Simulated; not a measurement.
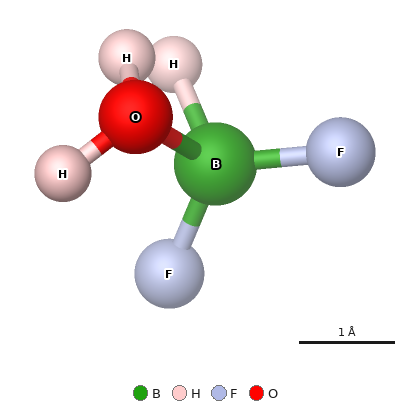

The structure as given in the input (ball-and-stick view, seen at a tilt). Bond lengths as drawn: B–F 1.34 to 1.35 Å, B–H 1.38 Å, B–O 1.56 Å and H–O 0.97 to 1.25 Å.

Molecular dynamics of BH3OF2 (part 1 of 3)

System: BH3OF2.
Method: RKS B3LYP-D4/6-31G*.

It belongs to a series of runs on one base structure; here: dynamics from the highest image of the converged band.

Output:
```
Engine: dft, x86_64-unknown-linux-gnu
Functional definition: B3LYP
  parameter a0 = 0.2
  parameter ax = 0.72
  parameter ac = 0.81
  exchange = (1 - a0 - ax)*slater_x + ax*b88_x + a0*exact_x
  correlation = (1 - ac)*vwn_rpa_c + ac*lyp_c
672 factors; integrals over basis functions are off by at most 4.5e-4 eV
mean field evaluation 1: about -8203.3359 eV, gradient 5.3e1 eV
mean field evaluation 2: about -8197.1041 eV, gradient 8.1e1 eV
mean field evaluation 4: about -8207.5572 eV, gradient 2.8e0 eV
mean field evaluation 8: about -8207.5771 eV, gradient 2.4e-2 eV
mean field -8207.57712248 eV, -301.6228959556 hartree, gradient 3.9e-5 eV, S^2 0.000000; 0 other end points of the search recorded, 0 dependent functions left out
the calculation of the forces begins
reference -8207.57727502 eV, -301.6229015612 hartree; 17, 17 occupied and 49, 49 virtual orbitals, 672 factors
md step     0: t =     0.00 fs  T =   300.0 K  F+E_penalty+E_count = -8207.69902197 eV  E_kin = 0.193890 eV  conserved = -8207.50513197 eV  (23 SCF iters)
these checks for a lower state are left out or cut short: starts, cluster_reference, orbital_swaps, neighbouring_geometries, increment
672 factors; integrals over basis functions are off by at most 4.5e-4 eV
mean field evaluation 16: about -8207.5668 eV, gradient 1.8e-3 eV
mean field -8207.57516895 eV, -301.6228241645 hartree, gradient 8.1e-5 eV, S^2 0.000000; 0 other end points of the search recorded, 0 dependent functions left out
the calculation of the forces begins
reference -8207.57532128 eV, -301.6228297625 hartree; 17, 17 occupied and 49, 49 virtual orbitals, 672 factors
md step     1: t =     0.50 fs  T =   296.8 K  F+E_penalty+E_count = -8207.69695220 eV  E_kin = 0.191840 eV  conserved = -8207.50511186 eV  (26 SCF iters, 3 dispersion substeps)
[... from here on the SCF iterations and repeated set-up lines of each step are left out, up to the last step ...]
md step     2: t =     1.00 fs  T =   288.2 K  F+E_penalty+E_count = -8207.69136902 eV  E_kin = 0.186294 eV  conserved = -8207.50507460 eV  (25 SCF iters, 3 dispersion substeps)
md step     3: t =     1.50 fs  T =   275.1 K  F+E_penalty+E_count = -8207.68282767 eV  E_kin = 0.177793 eV  conserved = -8207.50503443 eV  (25 SCF iters, 3 dispersion substeps)
md step     4: t =     2.00 fs  T =   258.3 K  F+E_penalty+E_count = -8207.67194770 eV  E_kin = 0.166945 eV  conserved = -8207.50500233 eV  (25 SCF iters, 3 dispersion substeps)
md step     5: t =     2.50 fs  T =   238.7 K  F+E_penalty+E_count = -8207.65924587 eV  E_kin = 0.154265 eV  conserved = -8207.50498077 eV  (25 SCF iters, 3 dispersion substeps)
md step     6: t =     3.00 fs  T =   216.8 K  F+E_penalty+E_count = -8207.64509615 eV  E_kin = 0.140133 eV  conserved = -8207.50496279 eV  (25 SCF iters, 3 dispersion substeps)
md step     7: t =     3.50 fs  T =   193.2 K  F+E_penalty+E_count = -8207.62982580 eV  E_kin = 0.124888 eV  conserved = -8207.50493801 eV  (25 SCF iters, 3 dispersion substeps)
md step     8: t =     4.00 fs  T =   168.6 K  F+E_penalty+E_count = -8207.61386915 eV  E_kin = 0.108970 eV  conserved = -8207.50489899 eV  (25 SCF iters, 3 dispersion substeps)
md step     9: t =     4.50 fs  T =   143.9 K  F+E_penalty+E_count = -8207.59787808 eV  E_kin = 0.093033 eV  conserved = -8207.50484523 eV  (25 SCF iters, 3 dispersion substeps)
md step    10: t =     5.00 fs  T =   120.6 K  F+E_penalty+E_count = -8207.58272481 eV  E_kin = 0.077941 eV  conserved = -8207.50478398 eV  (23 SCF iters, 3 dispersion substeps)
md step    11: t =     5.50 fs  T =   100.1 K  F+E_penalty+E_count = -8207.56939428 eV  E_kin = 0.064669 eV  conserved = -8207.50472552 eV  (23 SCF iters, 3 dispersion substeps)
md step    12: t =     6.00 fs  T =    83.8 K  F+E_penalty+E_count = -8207.55882247 eV  E_kin = 0.054143 eV  conserved = -8207.50467951 eV  (23 SCF iters, 3 dispersion substeps)
md step    13: t =     6.50 fs  T =    72.9 K  F+E_penalty+E_count = -8207.55174662 eV  E_kin = 0.047096 eV  conserved = -8207.50465112 eV  (23 SCF iters, 3 dispersion substeps)
md step    14: t =     7.00 fs  T =    68.1 K  F+E_penalty+E_count = -8207.54862594 eV  E_kin = 0.043987 eV  conserved = -8207.50463921 eV  (23 SCF iters, 3 dispersion substeps)
md step    15: t =     7.50 fs  T =    69.7 K  F+E_penalty+E_count = -8207.54966256 eV  E_kin = 0.045026 eV  conserved = -8207.50463656 eV  (23 SCF iters, 3 dispersion substeps)
md step    16: t =     8.00 fs  T =    77.8 K  F+E_penalty+E_count = -8207.55491915 eV  E_kin = 0.050287 eV  conserved = -8207.50463207 eV  (25 SCF iters, 3 dispersion substeps)
md step    17: t =     8.50 fs  T =    92.7 K  F+E_penalty+E_count = -8207.56449615 eV  E_kin = 0.059881 eV  conserved = -8207.50461507 eV  (25 SCF iters, 3 dispersion substeps)
md step    18: t =     9.00 fs  T =   114.7 K  F+E_penalty+E_count = -8207.57870049 eV  E_kin = 0.074120 eV  conserved = -8207.50458034 eV  (25 SCF iters, 3 dispersion substeps)
md step    19: t =     9.50 fs  T =   144.8 K  F+E_penalty+E_count = -8207.59812624 eV  E_kin = 0.093594 eV  conserved = -8207.50453262 eV  (24 SCF iters, 3 dispersion substeps)
md step    20: t =    10.00 fs  T =   184.3 K  F+E_penalty+E_count = -8207.62358489 eV  E_kin = 0.119098 eV  conserved = -8207.50448696 eV  (24 SCF iters, 3 dispersion substeps)
md step    21: t =    10.50 fs  T =   234.3 K  F+E_penalty+E_count = -8207.65588270 eV  E_kin = 0.151419 eV  conserved = -8207.50446408 eV  (24 SCF iters, 3 dispersion substeps)
md step    22: t =    11.00 fs  T =   295.6 K  F+E_penalty+E_count = -8207.69551671 eV  E_kin = 0.191033 eV  conserved = -8207.50448322 eV  (24 SCF iters, 3 dispersion substeps)
md step    23: t =    11.50 fs  T =   368.0 K  F+E_penalty+E_count = -8207.74240324 eV  E_kin = 0.237848 eV  conserved = -8207.50455566 eV  (24 SCF iters, 3 dispersion substeps)
md step    24: t =    12.00 fs  T =   450.3 K  F+E_penalty+E_count = -8207.79573539 eV  E_kin = 0.291054 eV  conserved = -8207.50468139 eV  (24 SCF iters, 3 dispersion substeps)
md step    25: t =    12.50 fs  T =   540.3 K  F+E_penalty+E_count = -8207.85401351 eV  E_kin = 0.349166 eV  conserved = -8207.50484776 eV  (24 SCF iters, 3 dispersion substeps)
md step    26: t =    13.00 fs  T =   634.8 K  F+E_penalty+E_count = -8207.91526508 eV  E_kin = 0.410241 eV  conserved = -8207.50502444 eV  (24 SCF iters, 3 dispersion substeps)
md step    27: t =    13.50 fs  T =   730.8 K  F+E_penalty+E_count = -8207.97749902 eV  E_kin = 0.472338 eV  conserved = -8207.50516081 eV  (24 SCF iters, 3 dispersion substeps)
md step    28: t =    14.00 fs  T =   826.5 K  F+E_penalty+E_count = -8208.03939935 eV  E_kin = 0.534198 eV  conserved = -8207.50520163 eV  (24 SCF iters, 3 dispersion substeps)
md step    29: t =    14.50 fs  T =   922.0 K  F+E_penalty+E_count = -8208.10100370 eV  E_kin = 0.595869 eV  conserved = -8207.50513477 eV  (24 SCF iters, 3 dispersion substeps)
md step    30: t =    15.00 fs  T =  1019.1 K  F+E_penalty+E_count = -8208.16370001 eV  E_kin = 0.658652 eV  conserved = -8207.50504788 eV  (27 SCF iters, 3 dispersion substeps)
md step    31: t =    15.50 fs  T =  1119.9 K  F+E_penalty+E_count = -8208.22886910 eV  E_kin = 0.723760 eV  conserved = -8207.50510924 eV  (27 SCF iters, 3 dispersion substeps)
md step    32: t =    16.00 fs  T =  1222.6 K  F+E_penalty+E_count = -8208.29557608 eV  E_kin = 0.790145 eV  conserved = -8207.50543144 eV  (24 SCF iters, 3 dispersion substeps)
md step    33: t =    16.50 fs  T =  1320.3 K  F+E_penalty+E_count = -8208.35920869 eV  E_kin = 0.853278 eV  conserved = -8207.50593104 eV  (24 SCF iters, 3 dispersion substeps)
md step    34: t =    17.00 fs  T =  1402.6 K  F+E_penalty+E_count = -8208.41284076 eV  E_kin = 0.906472 eV  conserved = -8207.50636827 eV  (24 SCF iters, 3 dispersion substeps)
md step    35: t =    17.50 fs  T =  1460.8 K  F+E_penalty+E_count = -8208.45068650 eV  E_kin = 0.944147 eV  conserved = -8207.50653961 eV  (24 SCF iters, 3 dispersion substeps)
md step    36: t =    18.00 fs  T =  1492.6 K  F+E_penalty+E_count = -8208.47106214 eV  E_kin = 0.964671 eV  conserved = -8207.50639104 eV  (24 SCF iters, 3 dispersion substeps)
md step    37: t =    18.50 fs  T =  1502.6 K  F+E_penalty+E_count = -8208.47713841 eV  E_kin = 0.971128 eV  conserved = -8207.50601061 eV  (24 SCF iters, 3 dispersion substeps)
md step    38: t =    19.00 fs  T =  1500.8 K  F+E_penalty+E_count = -8208.47555394 eV  E_kin = 0.969996 eV  conserved = -8207.50555789 eV  (24 SCF iters, 3 dispersion substeps)
md step    39: t =    19.50 fs  T =  1499.0 K  F+E_penalty+E_count = -8208.47400091 eV  E_kin = 0.968832 eV  conserved = -8207.50516872 eV  (25 SCF iters, 3 dispersion substeps)
md step    40: t =    20.00 fs  T =  1507.3 K  F+E_penalty+E_count = -8208.47908436 eV  E_kin = 0.974164 eV  conserved = -8207.50492018 eV  (24 SCF iters, 3 dispersion substeps)
md step    41: t =    20.50 fs  T =  1532.0 K  F+E_penalty+E_count = -8208.49501064 eV  E_kin = 0.990163 eV  conserved = -8207.50484722 eV  (24 SCF iters, 3 dispersion substeps)
md step    42: t =    21.00 fs  T =  1575.2 K  F+E_penalty+E_count = -8208.52298564 eV  E_kin = 1.018033 eV  conserved = -8207.50495292 eV  (24 SCF iters, 3 dispersion substeps)
md step    43: t =    21.50 fs  T =  1633.8 K  F+E_penalty+E_count = -8208.56115731 eV  E_kin = 1.055944 eV  conserved = -8207.50521288 eV  (24 SCF iters, 3 dispersion substeps)
md step    44: t =    22.00 fs  T =  1701.1 K  F+E_penalty+E_count = -8208.60502093 eV  E_kin = 1.099447 eV  conserved = -8207.50557401 eV  (24 SCF iters, 3 dispersion substeps)
md step    45: t =    22.50 fs  T =  1767.5 K  F+E_penalty+E_count = -8208.64829795 eV  E_kin = 1.142352 eV  conserved = -8207.50594621 eV  (23 SCF iters, 3 dispersion substeps)
md step    46: t =    23.00 fs  T =  1823.0 K  F+E_penalty+E_count = -8208.68439568 eV  E_kin = 1.178196 eV  conserved = -8207.50619968 eV  (24 SCF iters, 3 dispersion substeps)
md step    47: t =    23.50 fs  T =  1860.2 K  F+E_penalty+E_count = -8208.70844297 eV  E_kin = 1.202246 eV  conserved = -8207.50619683 eV  (24 SCF iters, 3 dispersion substeps)
md step    48: t =    24.00 fs  T =  1877.6 K  F+E_penalty+E_count = -8208.71937180 eV  E_kin = 1.213492 eV  conserved = -8207.50588026 eV  (24 SCF iters, 3 dispersion substeps)
md step    49: t =    24.50 fs  T =  1880.5 K  F+E_penalty+E_count = -8208.72074290 eV  E_kin = 1.215366 eV  conserved = -8207.50537680 eV  (24 SCF iters, 3 dispersion substeps)
md step    50: t =    25.00 fs  T =  1878.3 K  F+E_penalty+E_count = -8208.71890435 eV  E_kin = 1.213918 eV  conserved = -8207.50498637 eV  (23 SCF iters, 3 dispersion substeps)
md step    51: t =    25.50 fs  T =  1878.1 K  F+E_penalty+E_count = -8208.71877368 eV  E_kin = 1.213802 eV  conserved = -8207.50497201 eV  (24 SCF iters, 3 dispersion substeps)
md step    52: t =    26.00 fs  T =  1879.8 K  F+E_penalty+E_count = -8208.72021192 eV  E_kin = 1.214894 eV  conserved = -8207.50531770 eV  (23 SCF iters, 3 dispersion substeps)
md step    53: t =    26.50 fs  T =  1876.1 K  F+E_penalty+E_count = -8208.71827306 eV  E_kin = 1.212536 eV  conserved = -8207.50573702 eV  (24 SCF iters, 3 dispersion substeps)
md step    54: t =    27.00 fs  T =  1858.7 K  F+E_penalty+E_count = -8208.70720271 eV  E_kin = 1.201275 eV  conserved = -8207.50592746 eV  (24 SCF iters, 3 dispersion substeps)
md step    55: t =    27.50 fs  T =  1824.1 K  F+E_penalty+E_count = -8208.68472205 eV  E_kin = 1.178940 eV  conserved = -8207.50578189 eV  (24 SCF iters, 3 dispersion substeps)
md step    56: t =    28.00 fs  T =  1776.6 K  F+E_penalty+E_count = -8208.65359340 eV  E_kin = 1.148201 eV  conserved = -8207.50539281 eV  (24 SCF iters, 3 dispersion substeps)
md step    57: t =    28.50 fs  T =  1725.7 K  F+E_penalty+E_count = -8208.62026027 eV  E_kin = 1.115322 eV  conserved = -8207.50493825 eV  (24 SCF iters, 3 dispersion substeps)
md step    58: t =    29.00 fs  T =  1682.8 K  F+E_penalty+E_count = -8208.59213970 eV  E_kin = 1.087562 eV  conserved = -8207.50457816 eV  (24 SCF iters, 3 dispersion substeps)
md step    59: t =    29.50 fs  T =  1656.7 K  F+E_penalty+E_count = -8208.57511711 eV  E_kin = 1.070709 eV  conserved = -8207.50440765 eV  (24 SCF iters, 3 dispersion substeps)
md step    60: t =    30.00 fs  T =  1651.8 K  F+E_penalty+E_count = -8208.57200318 eV  E_kin = 1.067549 eV  conserved = -8207.50445411 eV  (24 SCF iters, 3 dispersion substeps)
md step    61: t =    30.50 fs  T =  1667.0 K  F+E_penalty+E_count = -8208.58205504 eV  E_kin = 1.077364 eV  conserved = -8207.50469065 eV  (23 SCF iters, 3 dispersion substeps)
md step    62: t =    31.00 fs  T =  1696.3 K  F+E_penalty+E_count = -8208.60138668 eV  E_kin = 1.096340 eV  conserved = -8207.50504685 eV  (23 SCF iters, 3 dispersion substeps)
md step    63: t =    31.50 fs  T =  1730.9 K  F+E_penalty+E_count = -8208.62410791 eV  E_kin = 1.118697 eV  conserved = -8207.50541079 eV  (23 SCF iters, 3 dispersion substeps)
md step    64: t =    32.00 fs  T =  1761.5 K  F+E_penalty+E_count = -8208.64412023 eV  E_kin = 1.138479 eV  conserved = -8207.50564079 eV  (24 SCF iters, 3 dispersion substeps)
md step    65: t =    32.50 fs  T =  1782.0 K  F+E_penalty+E_count = -8208.65732601 eV  E_kin = 1.151707 eV  conserved = -8207.50561910 eV  (24 SCF iters, 3 dispersion substeps)
md step    66: t =    33.00 fs  T =  1791.8 K  F+E_penalty+E_count = -8208.66340475 eV  E_kin = 1.158053 eV  conserved = -8207.50535139 eV  (24 SCF iters, 3 dispersion substeps)
md step    67: t =    33.50 fs  T =  1795.9 K  F+E_penalty+E_count = -8208.66572682 eV  E_kin = 1.160694 eV  conserved = -8207.50503256 eV  (24 SCF iters, 3 dispersion substeps)
md step    68: t =    34.00 fs  T =  1800.5 K  F+E_penalty+E_count = -8208.66857932 eV  E_kin = 1.163632 eV  conserved = -8207.50494683 eV  (24 SCF iters, 3 dispersion substeps)
md step    69: t =    34.50 fs  T =  1807.2 K  F+E_penalty+E_count = -8208.67319899 eV  E_kin = 1.167976 eV  conserved = -8207.50522275 eV  (24 SCF iters, 3 dispersion substeps)
md step    70: t =    35.00 fs  T =  1810.8 K  F+E_penalty+E_count = -8208.67599147 eV  E_kin = 1.170295 eV  conserved = -8207.50569659 eV  (24 SCF iters, 3 dispersion substeps)
md step    71: t =    35.50 fs  T =  1802.1 K  F+E_penalty+E_count = -8208.67076889 eV  E_kin = 1.164708 eV  conserved = -8207.50606136 eV  (24 SCF iters, 3 dispersion substeps)
md step    72: t =    36.00 fs  T =  1774.6 K  F+E_penalty+E_count = -8208.65301612 eV  E_kin = 1.146894 eV  conserved = -8207.50612163 eV  (24 SCF iters, 3 dispersion substeps)
md step    73: t =    36.50 fs  T =  1728.0 K  F+E_penalty+E_count = -8208.62268081 eV  E_kin = 1.116789 eV  conserved = -8207.50589201 eV  (24 SCF iters, 3 dispersion substeps)
md step    74: t =    37.00 fs  T =  1668.7 K  F+E_penalty+E_count = -8208.58400318 eV  E_kin = 1.078487 eV  conserved = -8207.50551633 eV  (24 SCF iters, 3 dispersion substeps)
md step    75: t =    37.50 fs  T =  1606.5 K  F+E_penalty+E_count = -8208.54340832 eV  E_kin = 1.038260 eV  conserved = -8207.50514838 eV  (24 SCF iters, 3 dispersion substeps)
md step    76: t =    38.00 fs  T =  1550.8 K  F+E_penalty+E_count = -8208.50716288 eV  E_kin = 1.002275 eV  conserved = -8207.50488760 eV  (24 SCF iters, 3 dispersion substeps)
md step    77: t =    38.50 fs  T =  1508.6 K  F+E_penalty+E_count = -8208.47979148 eV  E_kin = 0.975017 eV  conserved = -8207.50477429 eV  (24 SCF iters, 3 dispersion substeps)
md step    78: t =    39.00 fs  T =  1483.2 K  F+E_penalty+E_count = -8208.46338675 eV  E_kin = 0.958575 eV  conserved = -8207.50481153 eV  (24 SCF iters, 3 dispersion substeps)
md step    79: t =    39.50 fs  T =  1473.8 K  F+E_penalty+E_count = -8208.45752786 eV  E_kin = 0.952545 eV  conserved = -8207.50498329 eV  (24 SCF iters, 3 dispersion substeps)
md step    80: t =    40.00 fs  T =  1476.6 K  F+E_penalty+E_count = -8208.45955042 eV  E_kin = 0.954296 eV  conserved = -8207.50525480 eV  (24 SCF iters, 3 dispersion substeps)
md step    81: t =    40.50 fs  T =  1484.8 K  F+E_penalty+E_count = -8208.46516207 eV  E_kin = 0.959606 eV  conserved = -8207.50555612 eV  (24 SCF iters, 3 dispersion substeps)
md step    82: t =    41.00 fs  T =  1491.3 K  F+E_penalty+E_count = -8208.46961716 eV  E_kin = 0.963848 eV  conserved = -8207.50576929 eV  (23 SCF iters, 3 dispersion substeps)
md step    83: t =    41.50 fs  T =  1491.3 K  F+E_penalty+E_count = -8208.46957670 eV  E_kin = 0.963822 eV  conserved = -8207.50575471 eV  (27 SCF iters, 3 dispersion substeps)
md step    84: t =    42.00 fs  T =  1485.0 K  F+E_penalty+E_count = -8208.46517894 eV  E_kin = 0.959735 eV  conserved = -8207.50544415 eV  (27 SCF iters, 3 dispersion substeps)
md step    85: t =    42.50 fs  T =  1479.1 K  F+E_penalty+E_count = -8208.46090352 eV  E_kin = 0.955941 eV  conserved = -8207.50496265 eV  (27 SCF iters, 3 dispersion substeps)
md step    86: t =    43.00 fs  T =  1483.7 K  F+E_penalty+E_count = -8208.46355649 eV  E_kin = 0.958925 eV  conserved = -8207.50463140 eV  (27 SCF iters, 3 dispersion substeps)
md step    87: t =    43.50 fs  T =  1505.2 K  F+E_penalty+E_count = -8208.47754253 eV  E_kin = 0.972803 eV  conserved = -8207.50473977 eV  (26 SCF iters, 3 dispersion substeps)
md step    88: t =    44.00 fs  T =  1540.3 K  F+E_penalty+E_count = -8208.50076198 eV  E_kin = 0.995499 eV  conserved = -8207.50526297 eV  (26 SCF iters, 3 dispersion substeps)
md step    89: t =    44.50 fs  T =  1576.9 K  F+E_penalty+E_count = -8208.52503485 eV  E_kin = 1.019170 eV  conserved = -8207.50586522 eV  (27 SCF iters, 3 dispersion substeps)
md step    90: t =    45.00 fs  T =  1601.1 K  F+E_penalty+E_count = -8208.54098016 eV  E_kin = 1.034785 eV  conserved = -8207.50619494 eV  (27 SCF iters, 3 dispersion substeps)
md step    91: t =    45.50 fs  T =  1604.7 K  F+E_penalty+E_count = -8208.54323469 eV  E_kin = 1.037105 eV  conserved = -8207.50613000 eV  (27 SCF iters, 3 dispersion substeps)
md step    92: t =    46.00 fs  T =  1588.5 K  F+E_penalty+E_count = -8208.53243319 eV  E_kin = 1.026655 eV  conserved = -8207.50577828 eV  (27 SCF iters, 3 dispersion substeps)
md step    93: t =    46.50 fs  T =  1560.3 K  F+E_penalty+E_count = -8208.51374774 eV  E_kin = 1.008409 eV  conserved = -8207.50533858 eV  (27 SCF iters, 3 dispersion substeps)
```

The B3LYP-D4/6-31G* dynamics run behind this (7 atoms in its input) took 4.2 min of wall time on one thread of Intel Xeon Platinum 8488C (Sapphire Rapids), with a peak memory of 0.13 GiB. Command: `dft run input.yaml --threads 1 --pin off --max-ram 2048MiB --backend cpu --events-out ev --progress --plain --runs-dir out`. The host was shared, and the program was a development build.
